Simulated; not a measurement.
## Molecular dynamics, with input and output: BHClF₃ (part 1 of 5)

The run: molecular dynamics of BHClF₃. Method and program: RKS LDA/def2-SVP.

It belongs to a series of runs on one base structure; here: dynamics from the highest image of the converged band. Figures and captions count atoms from 1; the log counts them from 0 in places.

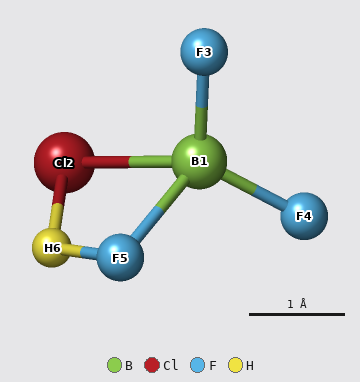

*The starting structure (ball-and-stick view, seen at a tilt; atoms are numbered from 1 in the order of the input).*

### Key numbers

| quantity | value |
| --- | --- |
| outcome | finished |
| mean temperature over the second half | 950 K |
| trajectory | 200 steps, 100 fs |
| ensemble | nve |
| temperature in the input | 300.0 K |
| time step | 0.5 fs |
| potential energy (last step) | −21259.9672 eV |
| mean-field energy (last step) | −21259.9672 eV |
| largest force (length of the vector) (last step) | 1.673 eV/Å |
| hardware | 1 thread of Arm Neoverse V2, 24 GiB of memory available, shared host |
| wall time | 3.1 min |
| peak memory | 0.13 GiB |

So short a trajectory is not equilibrated.

### Input
```yaml
crystal:
  periodic: [false, false, false]
  atoms:
    - { symbol: B, position_ang: [0.011761, -0.200196, 0.06113] }
    - { symbol: Cl, position_ang: [0.003353, 0.230453, 1.9931] }
    - { symbol: F, position_ang: [1.145371, 0.14812, -0.51415] }
    - { symbol: F, position_ang: [-1.14213, 0.083479, -0.509313] }
    - { symbol: F, position_ang: [0.055638, -1.700948, 0.426922] }
    - { symbol: H, position_ang: [0.046306, -1.290106, 1.493011] }
basis:
  gaussian: { orbitals: def2-SVP }
hamiltonian:
  xc: lda
md:
  timestep: 0.5
  n_steps: 200
  ensemble: nve
  temperature: 300.0
  initial_velocities: maxwell_boltzmann
  seed: 3427
```

Run as:
```bash
dft run input.yaml --threads 1 --pin off --max-ram 2048MiB --backend cpu --events-out ev --progress --plain --runs-dir out
```

### Output
```
Engine: dft, aarch64-unknown-linux-gnu
Functional definition: SPW92
  exchange = slater_x
  correlation = pw_c
851 factors; their error is unknown
mean field evaluation 1: about -21257.5635 eV, gradient 3.9e1 eV
mean field evaluation 2: about -21252.7000 eV, gradient 7.0e1 eV
mean field evaluation 4: about -21259.7587 eV, gradient 1.1e0 eV
mean field evaluation 8: about -21259.7670 eV, gradient 2.8e-2 eV
mean field evaluation 16: about -21259.7205 eV, gradient 3.8e-5 eV
mean field -21259.72050677 eV, -781.2803182677 hartree, gradient 3.8e-5 eV, S^2 0.000000; 0 other end points of the search recorded, 0 dependent functions left out
the calculation of the forces begins
reference -21259.72053128 eV, -781.2803191686 hartree; 25, 25 occupied and 54, 54 virtual orbitals, 851 factors
md step     0: t =     0.00 fs  T =   300.0 K  F+E_penalty+E_count = -21259.72050677 eV  E_kin = 0.155112 eV  conserved = -21259.56539477 eV  (25 SCF iters)
these checks for a lower state are left out or cut short: starts, cluster_reference, orbital_swaps, neighbouring_geometries, increment
851 factors; their error is unknown
mean field -21259.71944703 eV, -781.2802793231 hartree, gradient 7.9e-6 eV, S^2 0.000000; 0 other end points of the search recorded, 0 dependent functions left out
the calculation of the forces begins
reference -21259.71947153 eV, -781.2802802232 hartree; 25, 25 occupied and 54, 54 virtual orbitals, 851 factors
md step     1: t =     0.50 fs  T =   298.0 K  F+E_penalty+E_count = -21259.71944703 eV  E_kin = 0.154060 eV  conserved = -21259.56538713 eV  (29 SCF iters)
[... from here on the SCF iterations and repeated set-up lines of each step are left out, up to the last step ...]
md step     2: t =     1.00 fs  T =   291.7 K  F+E_penalty+E_count = -21259.71619962 eV  E_kin = 0.150834 eV  conserved = -21259.56536566 eV  (28 SCF iters)
md step     3: t =     1.50 fs  T =   281.9 K  F+E_penalty+E_count = -21259.71110060 eV  E_kin = 0.145768 eV  conserved = -21259.56533287 eV  (28 SCF iters)
md step     4: t =     2.00 fs  T =   269.6 K  F+E_penalty+E_count = -21259.70466592 eV  E_kin = 0.139373 eV  conserved = -21259.56529255 eV  (28 SCF iters)
md step     5: t =     2.50 fs  T =   255.8 K  F+E_penalty+E_count = -21259.69753131 eV  E_kin = 0.132282 eV  conserved = -21259.56524956 eV  (28 SCF iters)
md step     6: t =     3.00 fs  T =   242.1 K  F+E_penalty+E_count = -21259.69037676 eV  E_kin = 0.125168 eV  conserved = -21259.56520899 eV  (28 SCF iters)
md step     7: t =     3.50 fs  T =   229.5 K  F+E_penalty+E_count = -21259.68384746 eV  E_kin = 0.118672 eV  conserved = -21259.56517512 eV  (29 SCF iters)
md step     8: t =     4.00 fs  T =   219.2 K  F+E_penalty+E_count = -21259.67848439 eV  E_kin = 0.113333 eV  conserved = -21259.56515097 eV  (27 SCF iters)
md step     9: t =     4.50 fs  T =   211.9 K  F+E_penalty+E_count = -21259.67467510 eV  E_kin = 0.109537 eV  conserved = -21259.56513814 eV  (28 SCF iters)
md step    10: t =     5.00 fs  T =   207.9 K  F+E_penalty+E_count = -21259.67263014 eV  E_kin = 0.107494 eV  conserved = -21259.56513622 eV  (27 SCF iters)
md step    11: t =     5.50 fs  T =   207.4 K  F+E_penalty+E_count = -21259.67238690 eV  E_kin = 0.107244 eV  conserved = -21259.56514319 eV  (27 SCF iters)
md step    12: t =     6.00 fs  T =   210.2 K  F+E_penalty+E_count = -21259.67383647 eV  E_kin = 0.108679 eV  conserved = -21259.56515699 eV  (27 SCF iters)
md step    13: t =     6.50 fs  T =   215.8 K  F+E_penalty+E_count = -21259.67676116 eV  E_kin = 0.111587 eV  conserved = -21259.56517368 eV  (27 SCF iters)
md step    14: t =     7.00 fs  T =   223.8 K  F+E_penalty+E_count = -21259.68088264 eV  E_kin = 0.115692 eV  conserved = -21259.56519090 eV  (27 SCF iters)
md step    15: t =     7.50 fs  T =   233.4 K  F+E_penalty+E_count = -21259.68590334 eV  E_kin = 0.120697 eV  conserved = -21259.56520680 eV  (27 SCF iters)
md step    16: t =     8.00 fs  T =   244.3 K  F+E_penalty+E_count = -21259.69154167 eV  E_kin = 0.126322 eV  conserved = -21259.56521940 eV  (27 SCF iters)
md step    17: t =     8.50 fs  T =   255.9 K  F+E_penalty+E_count = -21259.69755967 eV  E_kin = 0.132332 eV  conserved = -21259.56522789 eV  (27 SCF iters)
md step    18: t =     9.00 fs  T =   268.0 K  F+E_penalty+E_count = -21259.70377905 eV  E_kin = 0.138547 eV  conserved = -21259.56523228 eV  (25 SCF iters)
md step    19: t =     9.50 fs  T =   280.2 K  F+E_penalty+E_count = -21259.71008748 eV  E_kin = 0.144855 eV  conserved = -21259.56523259 eV  (26 SCF iters)
md step    20: t =    10.00 fs  T =   292.5 K  F+E_penalty+E_count = -21259.71643779 eV  E_kin = 0.151209 eV  conserved = -21259.56522913 eV  (26 SCF iters)
md step    21: t =    10.50 fs  T =   304.8 K  F+E_penalty+E_count = -21259.72284138 eV  E_kin = 0.157618 eV  conserved = -21259.56522300 eV  (26 SCF iters)
md step    22: t =    11.00 fs  T =   317.5 K  F+E_penalty+E_count = -21259.72935570 eV  E_kin = 0.164140 eV  conserved = -21259.56521521 eV  (26 SCF iters)
md step    23: t =    11.50 fs  T =   330.5 K  F+E_penalty+E_count = -21259.73606964 eV  E_kin = 0.170863 eV  conserved = -21259.56520690 eV  (27 SCF iters)
md step    24: t =    12.00 fs  T =   344.0 K  F+E_penalty+E_count = -21259.74308665 eV  E_kin = 0.177887 eV  conserved = -21259.56519932 eV  (26 SCF iters)
md step    25: t =    12.50 fs  T =   358.4 K  F+E_penalty+E_count = -21259.75050663 eV  E_kin = 0.185313 eV  conserved = -21259.56519352 eV  (26 SCF iters)
md step    26: t =    13.00 fs  T =   373.7 K  F+E_penalty+E_count = -21259.75840869 eV  E_kin = 0.193218 eV  conserved = -21259.56519050 eV  (26 SCF iters)
md step    27: t =    13.50 fs  T =   390.0 K  F+E_penalty+E_count = -21259.76683574 eV  E_kin = 0.201645 eV  conserved = -21259.56519100 eV  (26 SCF iters)
md step    28: t =    14.00 fs  T =   407.3 K  F+E_penalty+E_count = -21259.77578367 eV  E_kin = 0.210588 eV  conserved = -21259.56519523 eV  (24 SCF iters)
md step    29: t =    14.50 fs  T =   425.5 K  F+E_penalty+E_count = -21259.78519640 eV  E_kin = 0.219994 eV  conserved = -21259.56520235 eV  (24 SCF iters)
md step    30: t =    15.00 fs  T =   444.4 K  F+E_penalty+E_count = -21259.79497223 eV  E_kin = 0.229759 eV  conserved = -21259.56521279 eV  (24 SCF iters)
md step    31: t =    15.50 fs  T =   463.7 K  F+E_penalty+E_count = -21259.80497251 eV  E_kin = 0.239748 eV  conserved = -21259.56522457 eV  (24 SCF iters)
md step    32: t =    16.00 fs  T =   483.2 K  F+E_penalty+E_count = -21259.81504410 eV  E_kin = 0.249808 eV  conserved = -21259.56523606 eV  (24 SCF iters)
md step    33: t =    16.50 fs  T =   502.5 K  F+E_penalty+E_count = -21259.82504314 eV  E_kin = 0.259797 eV  conserved = -21259.56524580 eV  (24 SCF iters)
md step    34: t =    17.00 fs  T =   521.4 K  F+E_penalty+E_count = -21259.83485751 eV  E_kin = 0.269605 eV  conserved = -21259.56525253 eV  (24 SCF iters)
md step    35: t =    17.50 fs  T =   539.9 K  F+E_penalty+E_count = -21259.84442231 eV  E_kin = 0.279166 eV  conserved = -21259.56525607 eV  (24 SCF iters)
md step    36: t =    18.00 fs  T =   557.9 K  F+E_penalty+E_count = -21259.85372116 eV  E_kin = 0.288464 eV  conserved = -21259.56525731 eV  (24 SCF iters)
md step    37: t =    18.50 fs  T =   575.4 K  F+E_penalty+E_count = -21259.86277262 eV  E_kin = 0.297515 eV  conserved = -21259.56525797 eV  (24 SCF iters)
md step    38: t =    19.00 fs  T =   592.5 K  F+E_penalty+E_count = -21259.87160535 eV  E_kin = 0.306346 eV  conserved = -21259.56525961 eV  (24 SCF iters)
md step    39: t =    19.50 fs  T =   609.2 K  F+E_penalty+E_count = -21259.88023277 eV  E_kin = 0.314969 eV  conserved = -21259.56526346 eV  (25 SCF iters)
md step    40: t =    20.00 fs  T =   625.4 K  F+E_penalty+E_count = -21259.88863693 eV  E_kin = 0.323367 eV  conserved = -21259.56526974 eV  (24 SCF iters)
md step    41: t =    20.50 fs  T =   641.1 K  F+E_penalty+E_count = -21259.89677003 eV  E_kin = 0.331494 eV  conserved = -21259.56527626 eV  (24 SCF iters)
md step    42: t =    21.00 fs  T =   656.2 K  F+E_penalty+E_count = -21259.90457985 eV  E_kin = 0.339299 eV  conserved = -21259.56528089 eV  (24 SCF iters)
md step    43: t =    21.50 fs  T =   670.7 K  F+E_penalty+E_count = -21259.91204587 eV  E_kin = 0.346765 eV  conserved = -21259.56528108 eV  (25 SCF iters)
md step    44: t =    22.00 fs  T =   684.6 K  F+E_penalty+E_count = -21259.91921754 eV  E_kin = 0.353943 eV  conserved = -21259.56527502 eV  (24 SCF iters)
md step    45: t =    22.50 fs  T =   698.2 K  F+E_penalty+E_count = -21259.92623913 eV  E_kin = 0.360976 eV  conserved = -21259.56526285 eV  (23 SCF iters)
md step    46: t =    23.00 fs  T =   711.9 K  F+E_penalty+E_count = -21259.93334903 eV  E_kin = 0.368103 eV  conserved = -21259.56524596 eV  (23 SCF iters)
md step    47: t =    23.50 fs  T =   726.5 K  F+E_penalty+E_count = -21259.94085369 eV  E_kin = 0.375626 eV  conserved = -21259.56522734 eV  (23 SCF iters)
md step    48: t =    24.00 fs  T =   742.4 K  F+E_penalty+E_count = -21259.94907891 eV  E_kin = 0.383868 eV  conserved = -21259.56521074 eV  (23 SCF iters)
md step    49: t =    24.50 fs  T =   760.3 K  F+E_penalty+E_count = -21259.95831001 eV  E_kin = 0.393110 eV  conserved = -21259.56519975 eV  (24 SCF iters)
md step    50: t =    25.00 fs  T =   780.5 K  F+E_penalty+E_count = -21259.96873377 eV  E_kin = 0.403537 eV  conserved = -21259.56519717 eV  (24 SCF iters)
md step    51: t =    25.50 fs  T =   803.0 K  F+E_penalty+E_count = -21259.98039346 eV  E_kin = 0.415189 eV  conserved = -21259.56520447 eV  (23 SCF iters)
md step    52: t =    26.00 fs  T =   827.7 K  F+E_penalty+E_count = -21259.99316580 eV  E_kin = 0.427944 eV  conserved = -21259.56522142 eV  (23 SCF iters)
md step    53: t =    26.50 fs  T =   853.9 K  F+E_penalty+E_count = -21260.00676459 eV  E_kin = 0.441518 eV  conserved = -21259.56524612 eV  (23 SCF iters)
md step    54: t =    27.00 fs  T =   881.0 K  F+E_penalty+E_count = -21260.02077093 eV  E_kin = 0.455496 eV  conserved = -21259.56527543 eV  (23 SCF iters)
md step    55: t =    27.50 fs  T =   907.8 K  F+E_penalty+E_count = -21260.03468510 eV  E_kin = 0.469380 eV  conserved = -21259.56530531 eV  (23 SCF iters)
md step    56: t =    28.00 fs  T =   933.5 K  F+E_penalty+E_count = -21260.04799176 eV  E_kin = 0.482660 eV  conserved = -21259.56533161 eV  (24 SCF iters)
md step    57: t =    28.50 fs  T =   957.1 K  F+E_penalty+E_count = -21260.06022666 eV  E_kin = 0.494876 eV  conserved = -21259.56535108 eV  (24 SCF iters)
md step    58: t =    29.00 fs  T =   978.0 K  F+E_penalty+E_count = -21260.07103147 eV  E_kin = 0.505670 eV  conserved = -21259.56536175 eV  (24 SCF iters)
md step    59: t =    29.50 fs  T =   995.7 K  F+E_penalty+E_count = -21260.08018654 eV  E_kin = 0.514823 eV  conserved = -21259.56536351 eV  (24 SCF iters)
md step    60: t =    30.00 fs  T =  1010.1 K  F+E_penalty+E_count = -21260.08761504 eV  E_kin = 0.522257 eV  conserved = -21259.56535804 eV  (24 SCF iters)
md step    61: t =    30.50 fs  T =  1021.2 K  F+E_penalty+E_count = -21260.09336001 eV  E_kin = 0.528012 eV  conserved = -21259.56534801 eV  (25 SCF iters)
md step    62: t =    31.00 fs  T =  1029.3 K  F+E_penalty+E_count = -21260.09754454 eV  E_kin = 0.532208 eV  conserved = -21259.56533617 eV  (24 SCF iters)
md step    63: t =    31.50 fs  T =  1034.7 K  F+E_penalty+E_count = -21260.10032973 eV  E_kin = 0.535005 eV  conserved = -21259.56532459 eV  (24 SCF iters)
md step    64: t =    32.00 fs  T =  1037.8 K  F+E_penalty+E_count = -21260.10188435 eV  E_kin = 0.536571 eV  conserved = -21259.56531358 eV  (24 SCF iters)
md step    65: t =    32.50 fs  T =  1038.7 K  F+E_penalty+E_count = -21260.10237684 eV  E_kin = 0.537074 eV  conserved = -21259.56530238 eV  (24 SCF iters)
md step    66: t =    33.00 fs  T =  1038.0 K  F+E_penalty+E_count = -21260.10198664 eV  E_kin = 0.536697 eV  conserved = -21259.56528940 eV  (24 SCF iters)
md step    67: t =    33.50 fs  T =  1036.0 K  F+E_penalty+E_count = -21260.10092689 eV  E_kin = 0.535654 eV  conserved = -21259.56527318 eV  (24 SCF iters)
md step    68: t =    34.00 fs  T =  1033.2 K  F+E_penalty+E_count = -21260.09946438 eV  E_kin = 0.534211 eV  conserved = -21259.56525331 eV  (24 SCF iters)
md step    69: t =    34.50 fs  T =  1030.3 K  F+E_penalty+E_count = -21260.09792422 eV  E_kin = 0.532693 eV  conserved = -21259.56523074 eV  (24 SCF iters)
md step    70: t =    35.00 fs  T =  1027.9 K  F+E_penalty+E_count = -21260.09667320 eV  E_kin = 0.531465 eV  conserved = -21259.56520771 eV  (24 SCF iters)
md step    71: t =    35.50 fs  T =  1026.8 K  F+E_penalty+E_count = -21260.09608310 eV  E_kin = 0.530896 eV  conserved = -21259.56518727 eV  (24 SCF iters)
md step    72: t =    36.00 fs  T =  1027.6 K  F+E_penalty+E_count = -21260.09648139 eV  E_kin = 0.531309 eV  conserved = -21259.56517289 eV  (24 SCF iters)
md step    73: t =    36.50 fs  T =  1030.7 K  F+E_penalty+E_count = -21260.09809908 eV  E_kin = 0.532932 eV  conserved = -21259.56516703 eV  (24 SCF iters)
md step    74: t =    37.00 fs  T =  1036.4 K  F+E_penalty+E_count = -21260.10102913 eV  E_kin = 0.535858 eV  conserved = -21259.56517130 eV  (24 SCF iters)
md step    75: t =    37.50 fs  T =  1044.4 K  F+E_penalty+E_count = -21260.10520198 eV  E_kin = 0.540016 eV  conserved = -21259.56518569 eV  (24 SCF iters)
md step    76: t =    38.00 fs  T =  1054.4 K  F+E_penalty+E_count = -21260.11038540 eV  E_kin = 0.545177 eV  conserved = -21259.56520869 eV  (24 SCF iters)
md step    77: t =    38.50 fs  T =  1065.6 K  F+E_penalty+E_count = -21260.11620968 eV  E_kin = 0.550972 eV  conserved = -21259.56523738 eV  (24 SCF iters)
md step    78: t =    39.00 fs  T =  1077.2 K  F+E_penalty+E_count = -21260.12221487 eV  E_kin = 0.556947 eV  conserved = -21259.56526780 eV  (24 SCF iters)
md step    79: t =    39.50 fs  T =  1088.2 K  F+E_penalty+E_count = -21260.12791349 eV  E_kin = 0.562618 eV  conserved = -21259.56529581 eV  (24 SCF iters)
md step    80: t =    40.00 fs  T =  1097.7 K  F+E_penalty+E_count = -21260.13285701 eV  E_kin = 0.567539 eV  conserved = -21259.56531775 eV  (23 SCF iters)
md step    81: t =    40.50 fs  T =  1105.1 K  F+E_penalty+E_count = -21260.13669400 eV  E_kin = 0.571363 eV  conserved = -21259.56533122 eV  (23 SCF iters)
md step    82: t =    41.00 fs  T =  1109.9 K  F+E_penalty+E_count = -21260.13920800 eV  E_kin = 0.573872 eV  conserved = -21259.56533553 eV  (25 SCF iters)
md step    83: t =    41.50 fs  T =  1112.1 K  F+E_penalty+E_count = -21260.14032798 eV  E_kin = 0.574996 eV  conserved = -21259.56533180 eV  (24 SCF iters)
md step    84: t =    42.00 fs  T =  1111.7 K  F+E_penalty+E_count = -21260.14011140 eV  E_kin = 0.574789 eV  conserved = -21259.56532237 eV  (24 SCF iters)
md step    85: t =    42.50 fs  T =  1109.0 K  F+E_penalty+E_count = -21260.13870804 eV  E_kin = 0.573398 eV  conserved = -21259.56530977 eV  (24 SCF iters)
md step    86: t =    43.00 fs  T =  1104.4 K  F+E_penalty+E_count = -21260.13631938 eV  E_kin = 0.571023 eV  conserved = -21259.56529603 eV  (24 SCF iters)
md step    87: t =    43.50 fs  T =  1098.3 K  F+E_penalty+E_count = -21260.13316687 eV  E_kin = 0.567885 eV  conserved = -21259.56528180 eV  (24 SCF iters)
md step    88: t =    44.00 fs  T =  1091.2 K  F+E_penalty+E_count = -21260.12947945 eV  E_kin = 0.564212 eV  conserved = -21259.56526699 eV  (24 SCF iters)
md step    89: t =    44.50 fs  T =  1083.6 K  F+E_penalty+E_count = -21260.12549749 eV  E_kin = 0.560247 eV  conserved = -21259.56525051 eV  (25 SCF iters)
md step    90: t =    45.00 fs  T =  1075.8 K  F+E_penalty+E_count = -21260.12148684 eV  E_kin = 0.556255 eV  conserved = -21259.56523177 eV  (25 SCF iters)
md step    91: t =    45.50 fs  T =  1068.7 K  F+E_penalty+E_count = -21260.11774759 eV  E_kin = 0.552536 eV  conserved = -21259.56521113 eV  (25 SCF iters)
md step    92: t =    46.00 fs  T =  1062.6 K  F+E_penalty+E_count = -21260.11460777 eV  E_kin = 0.549417 eV  conserved = -21259.56519028 eV  (25 SCF iters)
md step    93: t =    46.50 fs  T =  1058.4 K  F+E_penalty+E_count = -21260.11239700 eV  E_kin = 0.547225 eV  conserved = -21259.56517195 eV  (25 SCF iters)
md step    94: t =    47.00 fs  T =  1056.5 K  F+E_penalty+E_count = -21260.11140411 eV  E_kin = 0.546245 eV  conserved = -21259.56515930 eV  (25 SCF iters)
md step    95: t =    47.50 fs  T =  1057.3 K  F+E_penalty+E_count = -21260.11182771 eV  E_kin = 0.546673 eV  conserved = -21259.56515511 eV  (25 SCF iters)
md step    96: t =    48.00 fs  T =  1061.0 K  F+E_penalty+E_count = -21260.11373212 eV  E_kin = 0.548571 eV  conserved = -21259.56516117 eV  (25 SCF iters)
md step    97: t =    48.50 fs  T =  1067.3 K  F+E_penalty+E_count = -21260.11701914 eV  E_kin = 0.551841 eV  conserved = -21259.56517771 eV  (25 SCF iters)
md step    98: t =    49.00 fs  T =  1075.8 K  F+E_penalty+E_count = -21260.12142346 eV  E_kin = 0.556220 eV  conserved = -21259.56520343 eV  (25 SCF iters)
md step    99: t =    49.50 fs  T =  1085.6 K  F+E_penalty+E_count = -21260.12653395 eV  E_kin = 0.561299 eV  conserved = -21259.56523527 eV  (25 SCF iters)
md step   100: t =    50.00 fs  T =  1095.8 K  F+E_penalty+E_count = -21260.13184002 eV  E_kin = 0.566571 eV  conserved = -21259.56526945 eV  (25 SCF iters)
md step   101: t =    50.50 fs  T =  1105.3 K  F+E_penalty+E_count = -21260.13679494 eV  E_kin = 0.571494 eV  conserved = -21259.56530129 eV  (25 SCF iters)
md step   102: t =    51.00 fs  T =  1113.2 K  F+E_penalty+E_count = -21260.14088846 eV  E_kin = 0.575562 eV  conserved = -21259.56532651 eV  (25 SCF iters)
md step   103: t =    51.50 fs  T =  1118.6 K  F+E_penalty+E_count = -21260.14371463 eV  E_kin = 0.578373 eV  conserved = -21259.56534179 eV  (25 SCF iters)
md step   104: t =    52.00 fs  T =  1121.1 K  F+E_penalty+E_count = -21260.14502332 eV  E_kin = 0.579677 eV  conserved = -21259.56534584 eV  (25 SCF iters)
md step   105: t =    52.50 fs  T =  1120.6 K  F+E_penalty+E_count = -21260.14474306 eV  E_kin = 0.579404 eV  conserved = -21259.56533919 eV  (25 SCF iters)
md step   106: t =    53.00 fs  T =  1117.2 K  F+E_penalty+E_count = -21260.14297173 eV  E_kin = 0.577647 eV  conserved = -21259.56532442 eV  (25 SCF iters)
md step   107: t =    53.50 fs  T =  1111.4 K  F+E_penalty+E_count = -21260.13993655 eV  E_kin = 0.574631 eV  conserved = -21259.56530530 eV  (25 SCF iters)
md step   108: t =    54.00 fs  T =  1103.7 K  F+E_penalty+E_count = -21260.13593508 eV  E_kin = 0.570649 eV  conserved = -21259.56528571 eV  (25 SCF iters)
md step   109: t =    54.50 fs  T =  1094.7 K  F+E_penalty+E_count = -21260.13127475 eV  E_kin = 0.566006 eV  conserved = -21259.56526847 eV  (25 SCF iters)
md step   110: t =    55.00 fs  T =  1085.0 K  F+E_penalty+E_count = -21260.12622815 eV  E_kin = 0.560973 eV  conserved = -21259.56525473 eV  (25 SCF iters)
md step   111: t =    55.50 fs  T =  1074.9 K  F+E_penalty+E_count = -21260.12101511 eV  E_kin = 0.555771 eV  conserved = -21259.56524381 eV  (25 SCF iters)
md step   112: t =    56.00 fs  T =  1064.9 K  F+E_penalty+E_count = -21260.11581218 eV  E_kin = 0.550578 eV  conserved = -21259.56523392 eV  (25 SCF iters)
```
